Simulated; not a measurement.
# Single-point calculation of CmPt₂

The run: single-point calculation of CmPt₂ (6 atoms in the cell). Method and program: DFT PBEsol, scalar-relativistic, plane waves, PAW, spin-polarised.

Figures and captions count atoms from 1; the log counts them from 0 in places.

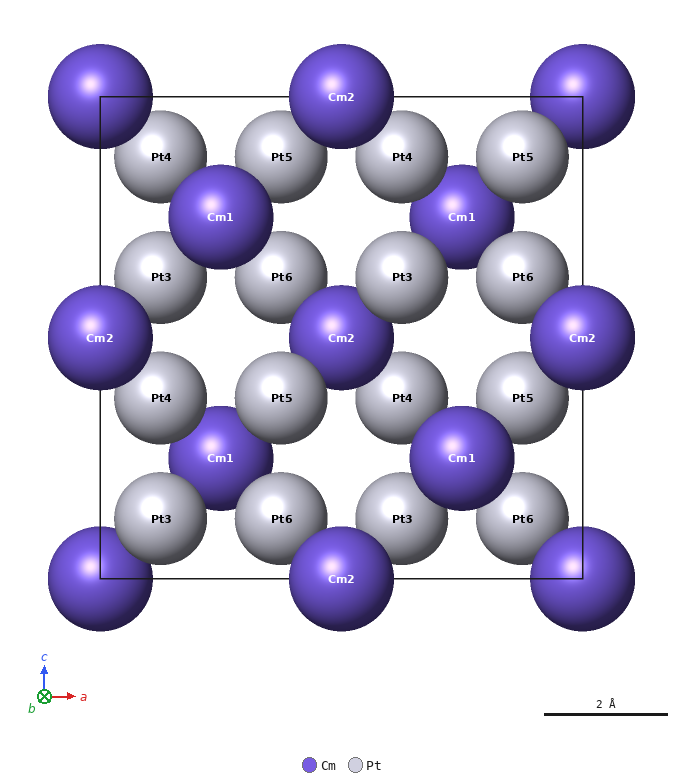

Fig. 1: The structure (spheres-only view of the cell 4 times as large as that of the calculation, set on its symmetry axes, along the b axis; atoms are numbered from 1 in the order of the input).

Input
```yaml
crystal:
  lattice:
    - [0.0, 3.933553007, 3.933553007]
    - [3.933553007, 0.0, 3.933553007]
    - [3.933553007, 3.933553007, 0.0]
  atoms:
    - { symbol: Cm, position: [0.75, 0.75, 0.75], spin: 7.0 }
    - { symbol: Cm, position: [0.5, 0.5, 0.5], spin: 7.0 }
    - { symbol: Pt, position: [0.125, 0.125, 0.125] }
    - { symbol: Pt, position: [0.625, 0.125, 0.125] }
    - { symbol: Pt, position: [0.125, 0.625, 0.125] }
    - { symbol: Pt, position: [0.125, 0.125, 0.625] }
basis:
  ecutwfc: 420
  ecutrho_ratio: 4
kpoints:
  mp_grid: { grid: [8, 8, 8] }
hamiltonian:
  xc: pbesol
scf:
  occupations: { method: gaussian, width: 0.05 }
output:
  forces: true
  stress: true
  eigenvalues: true
  populations: true
magnetization:
  spin_polarized: true
```

Launched with:
```bash
dft run input.yaml --threads 4 --pin off --max-ram 8192MiB --backend cpu --events-out ev --progress --plain --runs-dir out
```

What the program printed
```
Cm: projections on atomic orbitals take those of the free atom [Xe 4f14 5d10] 5f7 6s2 6p6 6d1 7s2, of charge +0.00 (hamiltonian.pseudopotentials.projection_atoms); the dataset's partial waves leave at most 1.5e-4 of an orbital's norm unspanned inside its sphere
Engine: dft, aarch64-unknown-linux-gnu
Pseudopotentials: kind: paw
Pseudopotential: Cm, paw, valence charge 18, recommended cutoff 420 eV (normal), Cm.paw
Pseudopotential: Pt, paw, valence charge 18, recommended cutoff 420 eV (normal), Pt.paw
Functional definition: PBEsol
  exchange = pbesol_x
  correlation = pbesol_c
Crystal: 6 atoms, lattice volume = 121.726 Å³
Basis set: ecut = 420 eV, 2421 PW (Γ), exchange–correlation on 80×80×80 points (8 copies of the dense FFT grid, shifted against one another)
Bands: 74, of which v1, the nominal top of the filled ones, is band 54 counted from 1 (53 counted from 0)
Symmetry: 48 space group operations
Space group: Fd-3m (ITA 227), of the structure as read, at distance tolerance 5.0e-5 Å
Magnetic group: BNS 227.128 (UNI 1630), of the structure as read, at distance tolerance 5.0e-5 Å
k-points: 29 of 512
Non-local potential: Cm, projectors of the file, l = 0: 3, l = 1: 2, l = 2: 2, l = 3: 3
Non-local potential: Pt, projectors of the file, l = 0: 3, l = 1: 2, l = 2: 2, l = 3: 1
PAW form: soft (Blöchl's): semilocal exchange-correlation on the pseudo side does not see the compensation charge
PAW frozen core: Cm, regenerated for the run's functional, and the local potential with it (the file was generated under x = pbe(κ = 0.804, μ = 0.2195149727645171), c = pbe(β = 0.06672455060314922))
PAW frozen core: Pt, regenerated for the run's functional, and the local potential with it (the file was generated under x = pbe(κ = 0.804, μ = 0.2195149727645171), c = pbe(β = 0.06672455060314922))
PAW one-centre angular grid: Cm, 590 points (default); XC on 64 Gauss nodes
PAW one-centre angular grid: Pt, 590 points (default); XC on 64 Gauss nodes
Initial density: superposition of atomic densities (chi_scale 0.1, normalization cell, long waves kept (reshape's long-wave potential 0.00 eV rms))
Starting moments: Σ|m| = 14 μB on 2 of 6 sites
Initial wavefunctions: pseudopotential atomic-orbital guess
Functional: x = pbesol(κ = 0.804, μ = 0.12345679012345678), c = pbesol(β = 0.046)
SCF iter   1: F=—  HF=-81545.468173 eV  |F-HF|=—  |Δ(HF+E_count)|=         —  Δρ=1.18e-1 (↑1.18e-1 ↓1.16e-1)  dr2=1.54e2  dr2_m=1.24e-1  M=13.431 μB ∫|m|=14.235 μB  β_m=0.30  ethr=3.10e-3  ⟨swp⟩=4.0  Hψ=12348  notcnv=0  defer=4
Mixer restart at iter 1: flushing history
preconditioner: auto → Kerker (q_TF=auto, 2.674 Å⁻¹)  [metal: Δε(μ)=0.016 eV  Ē_g=8.650 eV  σ=0.050 eV  W_gap=0.18  n_scr=50 (ndim 8)  ℏωp=28.6 eV  f_vac=0.000  D(μ)=8.50/eV (n_scr^D=88)]
spin=Collinear: Kerker preconditioning applied to the charge; magnetization (m = ρ↑ − ρ↓) channel mixes plain (no charge-response kernel on spin).
SCF iter   2: F=—  HF=-81530.288194 eV  |F-HF|=—  |Δ(HF+E_count)|=    1.52e1  Δρ=4.01e-2 (↑3.89e-2 ↓4.01e-2)  dr2=1.61e1  dr2_m=2.62e-2  M=13.504 μB ∫|m|=13.832 μB  β_m=0.37  ethr=3.10e-3  ⟨swp⟩=2.5  Hψ=8538  notcnv=0  defer=495
SCF iter   3: F=—  HF=-81528.354318 eV  |F-HF|=—  |Δ(HF+E_count)|=    1.93e0  Δρ=9.04e-3 (↑8.73e-3 ↓9.04e-3)  dr2=4.48e-1  dr2_m=7.95e-3  M=13.887 μB ∫|m|=13.902 μB  β_m=0.57  ethr=3.10e-3  ⟨swp⟩=2.1  Hψ=7305  notcnv=0  defer=503
SCF iter   4: F=—  HF=-81528.450317 eV  |F-HF|=—  |Δ(HF+E_count)|=   9.60e-2  Δρ=4.75e-3 (↑4.51e-3 ↓4.75e-3)  dr2=1.14e-1  dr2_m=1.77e-3  M=13.975 μB ∫|m|=13.982 μB  β_m=0.66  ethr=4.15e-4  ⟨swp⟩=2.6  Hψ=7489  notcnv=0  defer=494
SCF iter   5: F=—  HF=-81528.485008 eV  |F-HF|=—  |Δ(HF+E_count)|=   3.47e-2  Δρ=2.89e-3 (↑1.29e-3 ↓2.89e-3)  dr2=3.82e-2  dr2_m=1.43e-3  M=13.991 μB ∫|m|=14.005 μB  β_m=0.83  ethr=1.05e-4  ⟨swp⟩=2.4  Hψ=6759  notcnv=0  defer=493
SCF iter   6: F=—  HF=-81528.499786 eV  |F-HF|=—  |Δ(HF+E_count)|=   1.48e-2  Δρ=1.19e-3 (↑5.09e-4 ↓1.19e-3)  dr2=8.65e-3  dr2_m=1.98e-4  M=14.004 μB ∫|m|=14.030 μB  β_m=0.90  ethr=3.54e-5  ⟨swp⟩=2.0  Hψ=6990  notcnv=0  defer=493
SCF iter   7: F=—  HF=-81528.498621 eV  |F-HF|=—  |Δ(HF+E_count)|=   1.17e-3  Δρ=4.29e-4 (↑4.29e-4 ↓3.71e-4)  dr2=1.18e-3  dr2_m=2.23e-5  M=14.006 μB ∫|m|=14.037 μB  β_m=0.89  ethr=8.01e-6  ⟨swp⟩=2.0  Hψ=6935  notcnv=0  defer=493
SCF iter   8: F=—  HF=-81528.498953 eV  |F-HF|=—  |Δ(HF+E_count)|=   3.32e-4  Δρ=2.63e-4 (↑2.63e-4 ↓2.26e-4)  dr2=6.30e-4  dr2_m=3.87e-6  M=14.004 μB ∫|m|=14.033 μB  β_m=0.95  ethr=1.09e-6  ⟨swp⟩=1.5  Hψ=4839  notcnv=0  defer=493
SCF iter   9: F=—  HF=-81528.498858 eV  |F-HF|=—  |Δ(HF+E_count)|=   9.46e-5  Δρ=1.31e-4 (↑1.31e-4 ↓1.18e-4)  dr2=1.45e-4  dr2_m=3.32e-6  M=14.004 μB ∫|m|=14.033 μB  β_m=0.97  ethr=5.83e-7  ⟨swp⟩=1.1  Hψ=4301  notcnv=0  defer=493
SCF iter  10: F=—  HF=-81528.498835 eV  |F-HF|=—  |Δ(HF+E_count)|=   2.35e-5  Δρ=1.55e-5 (↑1.55e-5 ↓1.53e-5)  dr2=8.58e-7  dr2_m=1.19e-7  M=14.004 μB ∫|m|=14.032 μB  β_m=0.99  ethr=1.34e-7  ⟨swp⟩=1.4  Hψ=4392  notcnv=0  defer=493
SCF iter  11: F=—  HF=-81528.498836 eV  |F-HF|=—  |Δ(HF+E_count)|=   1.26e-6  Δρ=4.31e-6 (↑4.31e-6 ↓3.28e-6)  dr2=6.24e-8  dr2_m=3.01e-9  M=14.003 μB ∫|m|=14.032 μB  β_m=0.99  ethr=7.94e-10  ⟨swp⟩=2.1  Hψ=6213  notcnv=0  defer=493
SCF iter  12: F=-81528.498836 eV  HF=-81528.498836 eV  |F-HF|=1.69e-8  |Δ(HF+E_count)|=   5.17e-8  Δρ=2.69e-6 (↑1.01e-6 ↓2.69e-6)  dr2=2.19e-8  dr2_m=1.11e-9  M=14.003 μB ∫|m|=14.032 μB  ethr=5.78e-11  ⟨swp⟩=8.2  Hψ=17229  notcnv=0
SCF 1 converged in 12 iterations: F = -81528.498836 eV  dr2 = 2.19e-8
  greatest PAW one-centre occupation: 1.000 electrons in one spin orbital (limit 2), on the Pt atom at site 2 (counted from 0), in its partial waves of l = 0
```

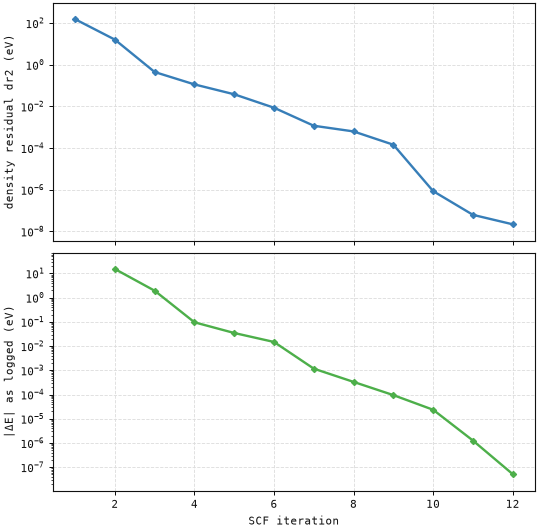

Fig. 2: Convergence of the self-consistent field: density residual dr2 and size of the energy change against the SCF iteration. The residual falls at every step.

```
SCF converged after 12 iterations
Magnetization: 14.0034 μB (61.0017 up, 46.9983 down)
Absolute magnetization: 14.0363 μB (∫|ρ↑−ρ↓|, with the PAW one-centre terms)
Spin contamination: 0.0882 ħ² per cell (⟨S²⟩ above its minimum at these occupations)
Per-site moments (μB) at R_I (Å): [(6.763686437671139, 1.3453810648980515), (6.763686437671139, 1.3453810648980515), (0.020493212958081528, 1.1473448272301543), (0.020493212958082107, 1.1473448272301543), (0.02049321295808136, 1.1473448272301543), (0.020493212958082412, 1.1473448272301543)]
Free energy (F): -81528.498836 eV
Harris-Foulkes:  -81528.498836 eV  (|F-HF|=1.69e-8)
Internal energy: -81528.496011 eV  (E = F + TS)
E sigma→0 (E₀):  -81528.497423 eV
Entropy (-TS):   -0.002825 eV (-0.471 meV/atom)
Fermi energy:    19.002820 eV
--- Per-component energies (eV) ---
  E_band       = -627.657137
  E_kinetic    = 3256.594153
  E_local      = -10328.375132  (includes V_loc(G=0)·N_el)
  E_nonlocal   = 2382.175185
  E_hartree    = 3890.673276
  E_xc         = -1388.738447
  E_vxc        = -1590.205770  (∫ρ·V_xc dr)
  E_paw        = -64681.037339  (= ΣΔE_a)
  E_vpaw       = -2129.193870  (= ΣTr[D̂ρ^β])
  E_aug_tail   = 0.000824  (compensation charges beyond the density's cutoff)
  E_ewald      = -14661.439733
  E_core_change = 1.651202  (= ΣΔE_core)
  E_smearing   = -0.002825  (= −TS)
  E_closure    = 0.000000  (closes the sum)
  Σ components = -81528.498836   (vs F -81528.498836, Δ=0.00e0)
--- Forces (eV/Å), atoms counted from 1 ---
  atom   1  Cm    -0.00000000     0.00000000    -0.00000000
  atom   2  Cm    -0.00000000     0.00000000     0.00000000
  atom   3  Pt     0.00000000    -0.00000000    -0.00000000
  atom   4  Pt     0.00000000    -0.00000000     0.00000000
  atom   5  Pt     0.00000000    -0.00000000     0.00000000
  atom   6  Pt     0.00000000    -0.00000000    -0.00000000
  max |Σ_I F_I| component: 4.63e-18 eV/Å
--- Stress (GPa, compression-positive) ---
      -13.225825       0.000000       0.000000
        0.000000     -13.225825       0.000000
        0.000000       0.000000     -13.225825
  P = ⅓ Tr σ = -13.2258 GPa (-132.258 kbar)
--- Band table (eV; the first three rows and the last of 58) ---
  k-point 0 ↑: bands = ["-79.3320", "-79.3109", "-79.3109", "-79.3109", "-33.7915", "-33.5758", "-33.5758", "-33.5758", "-33.5009", "-33.5009", "-33.3707", "-33.3707", "-33.3707", "-33.3698", "-33.3698", "-33.3698", "-32.8247", "-32.7595", "-2.9998", "-2.9998", "-2.9998", "-2.5330", "-2.5330", "-2.5330", "10.4391", "12.8512", "13.3515", "13.3515", "13.3515", "14.5372", "14.5372", "14.9850", "14.9850", "14.9850", "15.8754", "15.9528", "15.9528", "15.9528", "16.0071", "16.0071", "16.0071", "16.1628", "16.1628", "16.1628", "16.1931", "16.1931", "16.1931", "16.2120", "17.2971", "17.2971", "17.2971", "17.3260", "17.3260", "17.4152", "17.4152", "17.4152", "17.8772", "17.8772", "18.9088", "18.9088", "18.9088", "19.3833", "19.3833", "19.3833", "19.6452", "21.0004", "21.0004", "21.0004", "24.3748", "24.7707", "24.7707", "25.3620", "25.3620", "25.3620"]
  k-point 1 ↑: bands = ["-79.3314", "-79.3115", "-79.3109", "-79.3109", "-33.7824", "-33.5744", "-33.5718", "-33.5718", "-33.4987", "-33.4987", "-33.3815", "-33.3768", "-33.3768", "-33.3707", "-33.3701", "-33.3701", "-32.8222", "-32.7613", "-3.0061", "-3.0061", "-2.9962", "-2.5409", "-2.5256", "-2.5256", "10.6088", "12.9531", "13.4141", "13.4218", "13.4218", "14.5708", "14.5708", "14.8479", "14.9812", "14.9812", "15.8711", "15.9135", "15.9514", "15.9514", "15.9728", "16.0378", "16.0378", "16.1152", "16.1152", "16.1903", "16.1939", "16.2247", "16.2408", "16.2408", "17.0417", "17.0417", "17.1526", "17.1947", "17.1947", "17.3649", "17.3649", "17.4236", "18.0957", "18.0957", "18.5002", "18.7628", "18.7628", "19.0238", "19.3833", "19.7199", "19.7199", "20.9122", "20.9122", "21.6188", "24.6194", "24.6194", "24.6777", "25.4049", "25.4049", "25.5116"]
  k-point 2 ↑: bands = ["-79.3298", "-79.3131", "-79.3109", "-79.3109", "-33.7586", "-33.5689", "-33.5622", "-33.5622", "-33.4909", "-33.4909", "-33.4133", "-33.3945", "-33.3945", "-33.3707", "-33.3701", "-33.3701", "-32.8156", "-32.7663", "-3.0206", "-3.0206", "-2.9947", "-2.5516", "-2.5085", "-2.5085", "11.0772", "13.1634", "13.5986", "13.5986", "13.6500", "14.5352", "14.6741", "14.6741", "15.0128", "15.0128", "15.8059", "15.8416", "15.9123", "15.9287", "15.9287", "16.0770", "16.0770", "16.1315", "16.1315", "16.1579", "16.2163", "16.2342", "16.2580", "16.2580", "16.6989", "16.6989", "16.7173", "16.7815", "16.7815", "17.3129", "17.4132", "17.4132", "17.4436", "17.7952", "17.7952", "18.8833", "19.3447", "19.3447", "19.3831", "19.9629", "19.9629", "20.7880", "20.7880", "22.0908", "24.3672", "24.3672", "25.0419", "25.4723", "25.5752", "25.5752"]
  k-point 28 ↓: bands = ["-79.3069", "-79.3069", "-79.2963", "-79.2963", "-33.6197", "-33.6197", "-33.4986", "-33.4986", "-33.4548", "-33.4548", "-33.4390", "-33.4390", "-33.3831", "-33.3831", "-33.3797", "-33.3797", "-29.1381", "-29.1381", "-0.5531", "-0.5531", "-0.1560", "-0.1560", "0.2609", "0.2609", "13.1897", "13.1897", "14.3742", "14.3742", "14.6683", "14.6683", "14.9086", "14.9086", "15.3664", "15.3664", "15.5852", "15.5852", "15.9124", "15.9124", "16.0291", "16.0291", "16.8918", "16.8918", "16.9025", "16.9025", "17.8367", "17.8367", "18.8537", "18.8537", "19.6545", "19.6545", "19.6794", "19.6794", "19.9032", "19.9032", "19.9131", "19.9131", "20.0563", "20.0563", "20.0788", "20.0788", "20.1278", "20.1278", "21.4909", "21.4909", "21.8124", "21.8124", "23.2684", "23.2684", "24.4801", "24.4801", "24.7496", "24.7496", "26.1533", "26.1533"]
--- Löwdin populations: 6 sites ---
  site symbol       q [e]    m [muB]
     0     Cm     18.1541     6.9883
     1     Cm     18.1541     6.9883
     2     Pt     17.7761     0.0087
     3     Pt     17.7761     0.0087
     4     Pt     17.7761     0.0087
     5     Pt     17.7761     0.0087
  spilling = 0.005440 (of n_electrons = 108.000000)
```

File populations.tsv
```
# site	symbol	l	j	q_up	q_dn
# orbitals = lowdin
# n_electrons = 108.000000
# spilling = 0.005440
# projection_atom_Cm: [Xe 4f14 5d10] 5f7 6s2 6p6 6d1 7s2
0	Cm	0_6S	-	0.976369	0.977925
0	Cm	0_7S	-	0.398450	0.371386
0	Cm	1_6P	-	2.977993	2.964971
0	Cm	2_6D	-	1.258565	1.017694
0	Cm	3_5F	-	6.959836	0.250959
1	Cm	0_6S	-	0.976369	0.977925
1	Cm	0_7S	-	0.398450	0.371386
1	Cm	1_6P	-	2.977993	2.964971
1	Cm	2_6D	-	1.258565	1.017694
1	Cm	3_5F	-	6.959836	0.250959
2	Pt	0_5S	-	0.985756	0.985296
2	Pt	0_6S	-	0.447322	0.460005
2	Pt	1_5P	-	2.995997	2.995167
2	Pt	2_5D	-	4.463309	4.443204
3	Pt	0_5S	-	0.985756	0.985296
3	Pt	0_6S	-	0.447322	0.460005
3	Pt	1_5P	-	2.995997	2.995167
3	Pt	2_5D	-	4.463309	4.443204
4	Pt	0_5S	-	0.985756	0.985296
4	Pt	0_6S	-	0.447322	0.460005
4	Pt	1_5P	-	2.995997	2.995167
4	Pt	2_5D	-	4.463309	4.443204
5	Pt	0_5S	-	0.985756	0.985296
5	Pt	0_6S	-	0.447322	0.460005
5	Pt	1_5P	-	2.995997	2.995167
5	Pt	2_5D	-	4.463309	4.443204
```

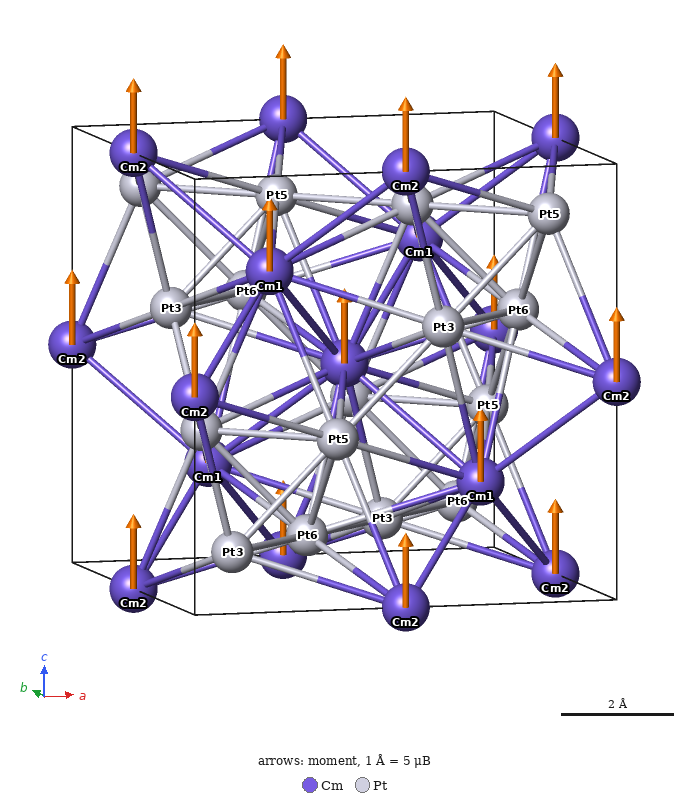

Fig. 3: Magnetic moments of the sites as orange arrows (ball-and-stick view of the cell 4 times as large as that of the calculation, set on its symmetry axes, seen slightly off an axis; atoms are numbered from 1 in the order of the input); small moments hardly show. The run is collinear, so the axis drawn is arbitrary. Site moments: Cm1, Cm2 (6.76 μB). They are counted near the atoms and needn't add up to the moment of the cell.

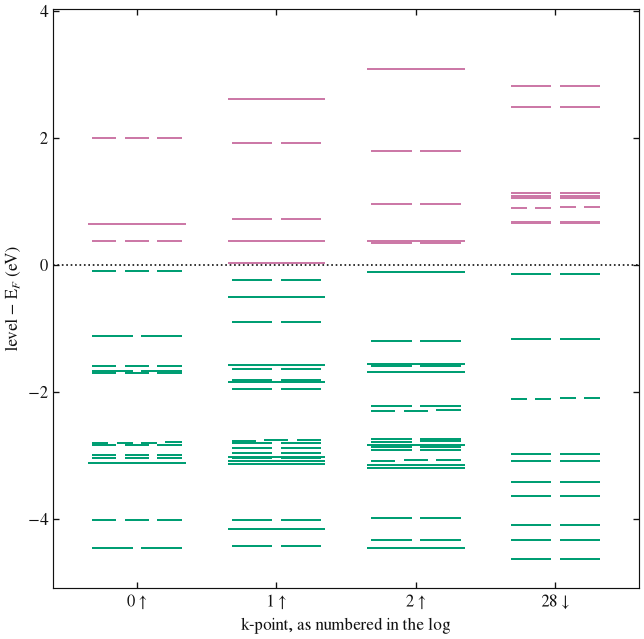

Fig. 4: Kohn–Sham levels near the Fermi level (dotted) at the few k-points that the log prints; levels within 0.02 eV of each other stand side by side. The system is metallic on the full mesh.

Summary

| quantity | value |
| --- | --- |
| outcome | converged |
| space group (tolerance 0.01 Å) | Fd-3m (227) |
| electrons treated | 108 |
| free energy | −81528.4988 eV |
| Fermi energy | 19.003 eV |
| gap on the k-point mesh | none (metallic) |
| net moment of the cell | 14.00 μB |
| integrated absolute moment | 14.04 μB |
| pressure | −13.23 GPa |
| largest force (length of the vector) | under 0.001 eV/Å |
| hardware | 4 threads of Arm Neoverse V1, 24 GiB of memory available, shared host |
| wall time | 17 s (CPU time 61 s) |
| peak memory | 0.79 GiB |

Notes

The electronic state found may not be the lowest one. Spin–orbit coupling is left out, which matters for Cm and Pt. The cell is under a tension of 13.2 GPa at this level, so it is not at its equilibrium volume.
